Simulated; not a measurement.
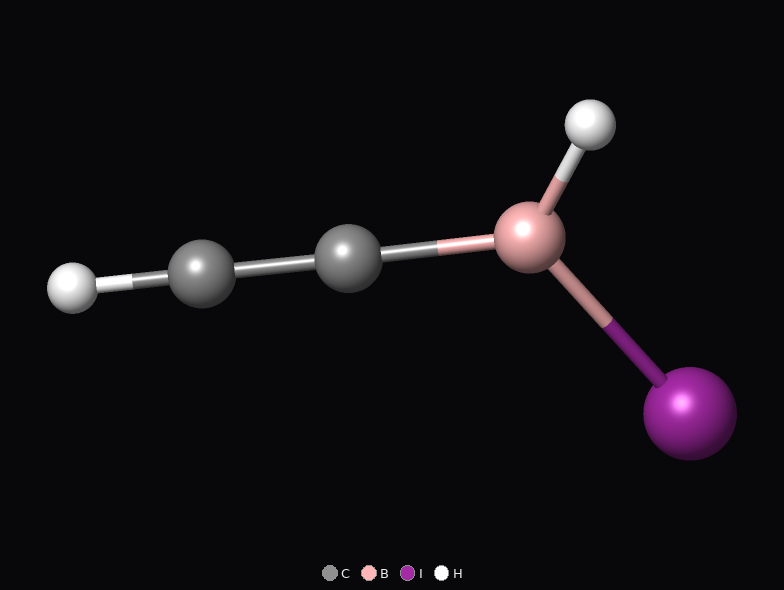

Give the formula.

Answer. C₂H₂BI, 6 atoms: 2 carbon, 2 hydrogen, 1 boron and 1 iodine.

Give the symmetry (Schoenflies symbol).

Answer. Cs.

How many sets of symmetry-equivalent atoms are there?

Answer. 6: 1 C, 1 C, 1 B, 1 I, 1 H, 1 H.

The parts below concern this one geometry. Atoms keep their numbers from picture to picture. The computed structure is the end point of a PBE0-D4/def2-TZVP optimisation. No frequency run is at hand to confirm it as a minimum.

**Electronic properties**

No frequency run is at hand to confirm it as a minimum. Method: RKS PBE0-D4/def2-TZVPP, core potentials on I.

Give the HOMO–LUMO gap at this level.

Answer. 4.98 eV.

What is the HOMO energy (Kohn–Sham orbital)?

Answer. −7.59 eV.

**Dipole moment**

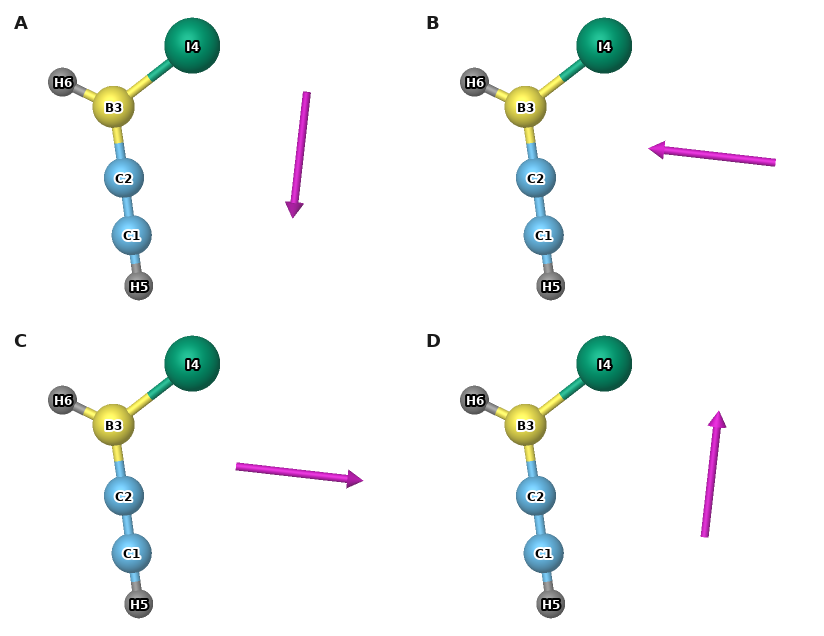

The same molecule four times, each with an arrow. No frequency run is at hand to confirm it as a minimum. Method: RKS PBE0-D4/def2-TZVP, core potentials on I.

Which arrow points along the dipole moment, from the negative to the positive end?

Answer. A. The dipole moment is 1.41 D; it points from the side of I4 to the side of H5 (the outermost atoms at the two ends).

**Charges**

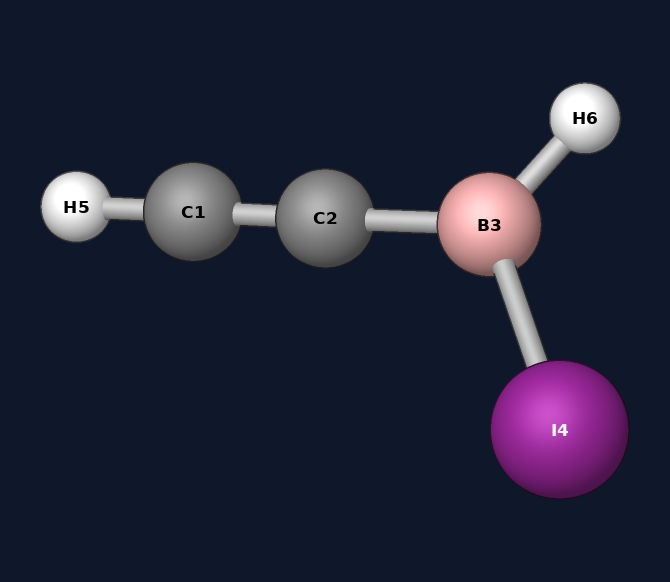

The questions are on Mulliken charges. No frequency run is at hand to confirm it as a minimum. Properties computed with RKS PBE0-D4/def2-TZVP, core potentials on I.

Which atom carries the highest charge (most positive or least negative)?

Answer. H5 (0.19 e).

And the lowest?

Answer. C1 (−0.21 e).

List the Mulliken charges.

```tsv
atom	value (e)
C1	−0.21
C2	0.06
B3	−0.12
I4	0.03
H5	0.19
H6	0.06
```

Mulliken values depend strongly on the basis set and can even reverse the polarity of a bond.

Wall time of the runs with 6 atoms in the input: PBE0-D4/def2-TZVPP, 2.6 s; PBE0-D4/def2-TZVP, 20 s. They ran on 2 threads of Arm Neoverse V1. Launch command: `dft run in.yaml --threads 2 --pin off --events-out ev --progress --plain --max-ram 4352MiB`. The times give a sense of scale, and aren't a controlled comparison. The hosts were shared with other jobs. The program was a development build.
